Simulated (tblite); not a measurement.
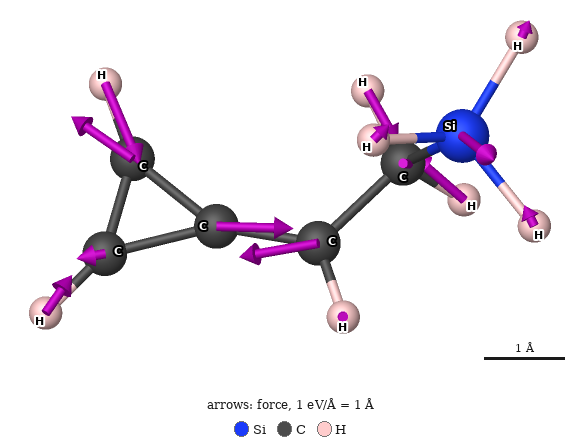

Starting geometry of C₅H₈Si with the computed forces as purple arrows. A ball-and-stick model, seen at a tilt.

Method: GFN2-xTB geometry optimisation, gas phase in tblite. 

### What follows when this structure is relaxed?

It isn't relaxed: the largest force vector, on an H atom, is 1.22 eV/Å. The final displacements have little in common with the starting forces (cosine between the two patterns 0.14). The largest move after the best rigid fit is that of an H atom, 0.64 Å. Largest moves by element: H 0.64 Å, C 0.14 Å, Si 0.08 Å. Near-neighbour distances that change, for instance: C–Si 1.866 → 1.906 Å, C–H 1.103 → 1.063 Å, C–H 1.122 → 1.093 Å, H–Si 1.485 → 1.465 Å. Among the angles between lasting bonds that change: Si–C–C 103.7° → 111.7°, C–Si–H 113.6° → 109.4°, H–C–H 111.2° → 107.0°. Among other motions, torsion angles change about C–Si by about 25°. After 87 geometry steps the energy has fallen by 18.4 kJ/mol. The run took 0.47 s on 1 thread of Arm Neoverse V1 (shared host).
